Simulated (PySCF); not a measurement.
System: C6H9P3S.

```xyz
19

P     4.5934   -0.7409    0.2591
C     2.8354   -0.1433    0.3853
C     2.2298    0.2781   -0.9472
P     0.4863    0.9137   -0.6938
P    -0.4609   -0.8904   -0.7104
C    -2.1440   -0.3896   -0.3562
C    -2.6747    0.8012    0.0704
C    -4.0667    0.7531    0.2503
C    -4.5920   -0.4705   -0.0323
S    -3.3948   -1.5924   -0.5229
H     4.3690   -1.5620   -0.8458
H     5.0329    0.3051   -0.5528
H     2.2488   -0.9550    0.8296
H     2.8212    0.6899    1.0953
H     2.8187    1.0885   -1.3865
H     2.2309   -0.5606   -1.6475
H    -2.0721    1.6753    0.2470
H    -4.6549    1.5920    0.5776
H    -5.6161   -0.7831    0.0186
```

Geometry: GFN2-xTB.

Theory: PBE0/pcSseg-1, SCF density, gas phase, non-relativistic (PySCF).

Question: What will maps of the electron density and electron localisation function show?

Answer: C–C (1.36 Å): ρ is about 2.2 e/Å³ halfway; the ELF peaks at about 0.95 between the atoms; a covalent bond.
C–S (1.71 Å): the density is about 1.5 e/Å³ at the midpoint; the ELF peaks at about 0.90 between the atoms, as expected for localised, covalent bonding.
C–P (1.79 Å): ρ is about 1.2 e/Å³ halfway; the ELF peaks at about 0.95 between the atoms, as expected for a covalent bond.
C–H (1.07 Å): ρ at the midpoint is about 2.1 e/Å³; the ELF climbs to about 1 towards the hydrogen, as it does in any bond to H; a covalent bond by its length.

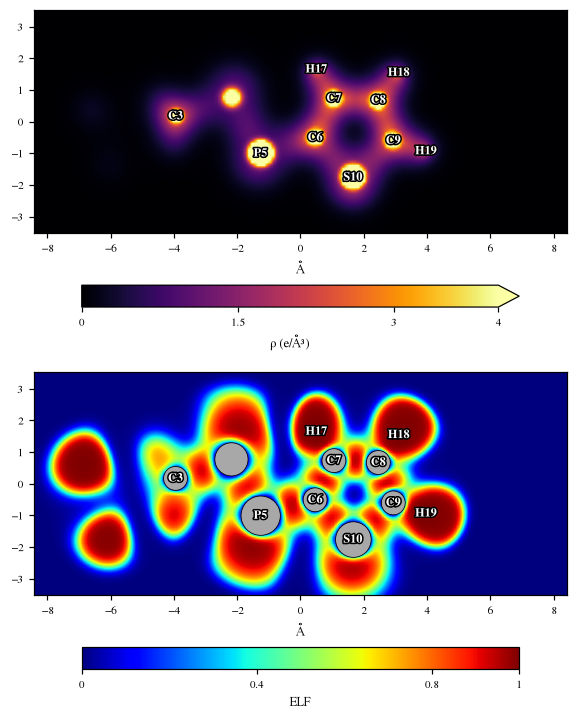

Computed electron density and electron localisation function on the plane of atoms C6, C7 and C8, in this order. Grey discs cover the atomic cores in the ELF map. 

Time and hardware: the PBE0/pcSseg-1 NMR shielding run behind this (19 atoms in its input) took 70 s on one thread of Arm Neoverse V2, with a peak memory of 1.1 GiB. The host was shared with other jobs, which can slow a run.
